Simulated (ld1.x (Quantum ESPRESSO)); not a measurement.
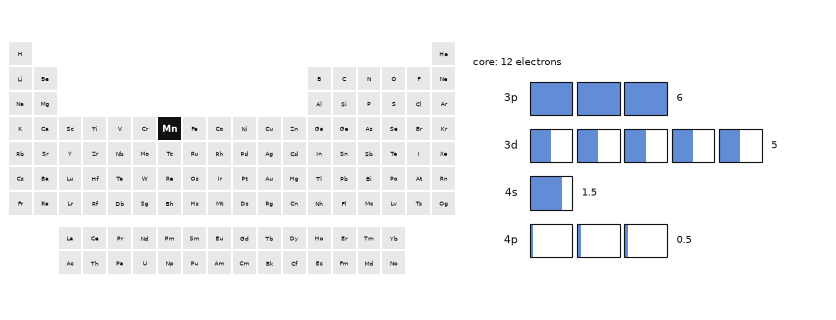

Left, the place of manganese in the periodic table; right, the valence shells of the reference configuration: a box for each of the 2l + 1 orbitals, shaded by the share of the shell that is filled, with the electron count at the right.

Pseudopotential generation for Mn

- system: manganese (Mn, Z = 25), core [Ne] 3s2, reference valence 3p6 3d5 4s1.5 4p0.5, valence charge 13.
- method: ultrasoft potential, revPBE, scalar-relativistic, made with ld1.x (Quantum ESPRESSO) 7.5

## Input
```
 &input
   title='Mn', zed=25., rel=1, dft='REVPBE', iswitch=3,
   config='[Ar] 3d5 4s1.5 4p0.5',
   nld=3, rlderiv=3.05, eminld=-6.0, emaxld=5.0, deld=0.02
 /
 &inputp
   pseudotype=3, tm=.true., lloc=-1, rcloc=2.55,
   nlcc=.false.,
   file_pseudopw='Mn.UPF', file_wfcaegen='ae.wfc', file_wfcncgen='nc.wfc', file_beta='beta', file_chi='chi', file_wfcusgen='us.wfc'
 /
6
4S  1  0   1.50   0.00  2.20  2.80  0.0
4S  1  0   0.00   0.70  2.20  2.80  0.0
3P  2  1   6.00   0.00  1.25  1.45  0.0
4P  3  1   0.50   0.00  1.25  1.45  0.0
3D  3  2   5.00   0.00  1.05  1.45  0.0
3D  3  2   0.00   0.10  1.05  1.45  0.0
 &test
   configts(1)='3p6 3d5 4s1.5 4p0.5'
 /
```

Hardware: 1 CPU thread, shared host.

Command:
```bash
ld1.x < Mn.in > Mn.out
```

## The program's output
```
     Program LD1 v.7.5
     --------------------------- All-electron run ----------------------------

     Mn
     scalar relativistic calculation

     atomic number is 25.00
     dft =REVPBE   lsd =0 sic =0 latt =0  beta=0.20 tr2=1.0E-14
     Exchange-correlation= REVPBE
                           (   1   4   4   4   0   0   0)
     mesh =1187 r(mesh) = 100.09544 a.u. xmin = -7.00 dx = 0.01250
     1 Ry =  13.60569312 eV, c = 137.03599908

     n l     nl                  e(Ry)          e(Ha)          e(eV)
     1 0     1S 1( 2.00)      -472.6714      -236.3357     -6431.0225
     2 0     2S 1( 2.00)       -54.7473       -27.3736      -744.8743
     2 1     2P 1( 6.00)       -46.3731       -23.1866      -630.9387
     3 0     3S 1( 2.00)        -6.3787        -3.1893       -86.7863
     3 1     3P 1( 6.00)        -4.0755        -2.0377       -55.4499
     3 2     3D 1( 5.00)        -0.5540        -0.2770        -7.5376
     4 0     4S 1( 1.50)        -0.4096        -0.2048        -5.5730
     4 1     4P 1( 0.50)        -0.1274        -0.0637        -1.7334

     final scf error:  8.5E-15 reached in  31 iterations

     Etot =   -2316.728191 Ry,   -1158.364095 Ha,  -31520.692813 eV

     Ekin =    2342.304809 Ry,    1171.152404 Ha,   31868.680425 eV
     Encl =   -5528.541828 Ry,   -2764.270914 Ha,  -75219.643533 eV
     Eh   =     973.583573 Ry,     486.791787 Ha,   13246.279328 eV
     Exc  =    -104.074744 Ry,     -52.037372 Ha,   -1416.009033 eV

     normalization and overlap integrals

     s(1S/1S) =  1.000000  <r> =   0.0609  <r2> =    0.0050  r(max) =   0.0400
     s(2S/2S) =  1.000000  <r> =   0.2793  <r2> =    0.0922  r(max) =   0.2331
     s(2P/2P) =  1.000000  <r> =   0.2471  <r2> =    0.0751  r(max) =   0.1885
     s(3S/3S) =  1.000000  <r> =   0.8514  <r2> =    0.8367  r(max) =   0.7361
     s(3P/3P) =  1.000000  <r> =   0.9041  <r2> =    0.9641  r(max) =   0.7547
     s(3D/3D) =  1.000000  <r> =   1.2130  <r2> =    1.9832  r(max) =   0.7642
     s(4S/4S) =  1.000000  <r> =   3.0568  <r2> =   10.8484  r(max) =   2.5058
     s(4P/4P) =  1.000000  <r> =   4.4505  <r2> =   23.8653  r(max) =   3.3405

     ------------------------ End of All-electron run ------------------------

     --------------------- Generating US pseudopotential ---------------------

      Generating local potential from pseudized AE potential:
      Matching radius rcloc =   2.5500

      Local pseudo, rcloc= 2.537 Estimated cut-off energy=     3.72 Ry

      Wfc   4S  rcut= 2.184  Using Troullier-Martins method
      Wfc-us  4S rcutus= 2.804  Estimated cut-off energy=     5.84 Ry

      Wfc   4S  rcut= 2.184  Using Troullier-Martins method
      Wfc-us  4S rcutus= 2.804  Estimated cut-off energy=     8.76 Ry

      Wfc   3P  rcut= 1.260  Using Troullier-Martins method
      Wfc-us  3P rcutus= 1.464  Estimated cut-off energy=    39.22 Ry

      Wfc   4P  rcut= 1.260  Using Troullier-Martins method
      Wfc-us  4P rcutus= 1.464  Estimated cut-off energy=    72.96 Ry

      Wfc   3D  rcut= 1.058  Using Troullier-Martins method
      Wfc-us  3D rcutus= 1.464  Estimated cut-off energy=    53.81 Ry

      Wfc   3D  rcut= 1.058  Using Troullier-Martins method
      Wfc-us  3D rcutus= 1.464  Estimated cut-off energy=    58.79 Ry

     ------------------- End of pseudopotential generation -------------------

     --------------------------- All-electron run ----------------------------

     Mn
     scalar relativistic calculation

     atomic number is 25.00
     dft =REVPBE   lsd =0 sic =0 latt =0  beta=0.20 tr2=1.0E-14
     Exchange-correlation= REVPBE
                           (   1   4   4   4   0   0   0)
     mesh =1187 r(mesh) = 100.09544 a.u. xmin = -7.00 dx = 0.01250
     1 Ry =  13.60569312 eV, c = 137.03599908

     n l     nl                  e(Ry)          e(Ha)          e(eV)
     1 0     1S 1( 2.00)      -472.6714      -236.3357     -6431.0225
     2 0     2S 1( 2.00)       -54.7473       -27.3736      -744.8743
     2 1     2P 1( 6.00)       -46.3731       -23.1866      -630.9387
     3 0     3S 1( 2.00)        -6.3787        -3.1893       -86.7863
     3 1     3P 1( 6.00)        -4.0755        -2.0377       -55.4499
     3 2     3D 1( 5.00)        -0.5540        -0.2770        -7.5376
     4 0     4S 1( 1.50)        -0.4096        -0.2048        -5.5730
     4 1     4P 1( 0.50)        -0.1274        -0.0637        -1.7334

     final scf error:  8.5E-15 reached in  31 iterations

     Etot =   -2316.728191 Ry,   -1158.364095 Ha,  -31520.692813 eV

     Ekin =    2342.304809 Ry,    1171.152404 Ha,   31868.680425 eV
     Encl =   -5528.541828 Ry,   -2764.270914 Ha,  -75219.643533 eV
     Eh   =     973.583573 Ry,     486.791787 Ha,   13246.279328 eV
     Exc  =    -104.074744 Ry,     -52.037372 Ha,   -1416.009033 eV

     normalization and overlap integrals

     s(1S/1S) =  1.000000  <r> =   0.0609  <r2> =    0.0050  r(max) =   0.0400
     s(2S/2S) =  1.000000  <r> =   0.2793  <r2> =    0.0922  r(max) =   0.2331
     s(2P/2P) =  1.000000  <r> =   0.2471  <r2> =    0.0751  r(max) =   0.1885
     s(3S/3S) =  1.000000  <r> =   0.8514  <r2> =    0.8367  r(max) =   0.7361
     s(3P/3P) =  1.000000  <r> =   0.9041  <r2> =    0.9641  r(max) =   0.7547
     s(3D/3D) =  1.000000  <r> =   1.2130  <r2> =    1.9832  r(max) =   0.7642
     s(4S/4S) =  1.000000  <r> =   3.0568  <r2> =   10.8484  r(max) =   2.5058
     s(4P/4P) =  1.000000  <r> =   4.4505  <r2> =   23.8653  r(max) =   3.3405

     ------------------------ End of All-electron run ------------------------

     Computing logarithmic derivative in   3.04163

       Warning: n=2, l=1 expected 0 nodes, found 1
       Setting wfc to zero for this iteration
       (This warning will only be printed once per wavefunction)

     Message from routine run_pseudo:
     Warning: convergence not achieved
     Computing logarithmic derivative in   3.04163
     Computing the partial wave expansion
     R is outside the sphere for l=    0 j= 0.00
     R is outside the sphere for l=    0 j= 0.00
     R is outside the sphere for l=    1 j= 0.00
     R is outside the sphere for l=    1 j= 0.00
     R is outside the sphere for l=    2 j= 0.00
     R is outside the sphere for l=    2 j= 0.00

     ---------------------- Testing the pseudopotential ----------------------

     Mn
     scalar relativistic calculation

     atomic number is 25.00   valence charge is 13.00
     dft =REVPBE   lsd =0 sic =0 latt =0  beta=0.20 tr2=1.0E-14
     mesh =1187 r(mesh) = 100.09544 xmin = -7.00 dx = 0.01250

     n l     nl             e AE (Ry)        e PS (Ry)    De AE-PS (Ry)
     2 1     3P   1( 6.00)       -4.07549       -4.10314        0.02764  !
     3 2     3D   1( 5.00)       -0.55401       -0.58060        0.02660  !
     1 0     4S   1( 1.50)       -0.40961       -0.42701        0.01740  !
     3 1     4P   1( 0.50)       -0.12740       -0.10211       -0.02529  !

     eps = 1.2E-09  iter =201

     Etot =   -2316.728191 Ry,   -1158.364095 Ha,  -31520.692813 eV
     Etotps =  -146.412668 Ry,     -73.206334 Ha,   -1992.045832 eV

     Ekin =      49.849667 Ry,      24.924834 Ha,     678.239277 eV
     Encl =    -258.203677 Ry,    -129.101838 Ha,   -3513.039987 eV
     Ehrt =     123.436948 Ry,      61.718474 Ha,    1679.445236 eV
     Ecxc =     -17.730840 Ry,      -8.865420 Ha,    -241.240362 eV
     Epseu=     -43.764768 Ry,     -21.882384 Ha,    -595.449996 eV

     ---------------------- End of pseudopotential test ----------------------
```

## Outcome

```tsv
quantity	value
outcome	not converged
wall time	1.3 s
```

## What went wrong

The pseudo-atom did not reach self-consistency.
